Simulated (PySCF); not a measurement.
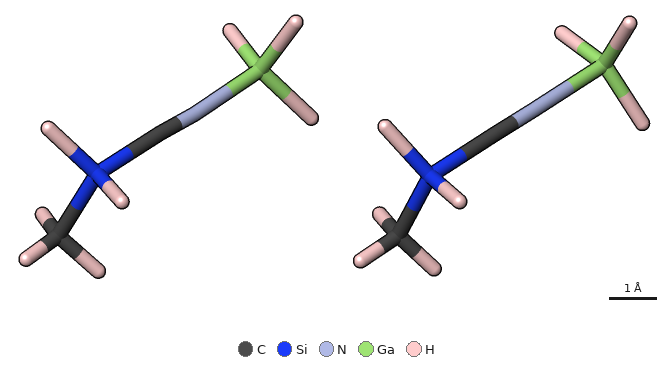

Two geometries of C2H8GaNSi, drawn at one scale. One is the start of a relaxation, the other its converged end. The picture is a stick view, seen from a free direction.

These are results of PBE0-D3(BJ)/def2-SVP geometry optimisation, gas phase in PySCF 2.14.0, density-fitted response routines, not measurements. 

### Which geometry has the lower energy?

The right one is the relaxed one. The start comes from UFF. Its atoms were then displaced at random by about 0.03 Å. The Ga atom moves most after the best rigid fit: 0.24 Å. By element the largest moves are Ga 0.24 Å, H 0.17 Å, Si 0.10 Å, N 0.09 Å, C 0.09 Å. Some distances before and after: Ga–N 1.973 → 2.140 Å, C–N 1.007 → 1.155 Å, C–H 1.189 → 1.100 Å, Ga–H 1.664 → 1.579 Å. Bond angles that change, for instance: N–Ga–H 110.8° → 97.7°, N–Ga–H 109.3° → 97.4°, N–Ga–H 108.7° → 97.7°. The energy falls by 2.721 eV in 7 geometry steps.

Timing: the PBE0-D3(BJ)/def2-SVP geometry optimisation behind this (13 atoms in its input) needed 68 s of wall time on one thread of Arm Neoverse V1, with a peak memory of 0.53 GiB. The host was shared with other jobs, which can slow a run.
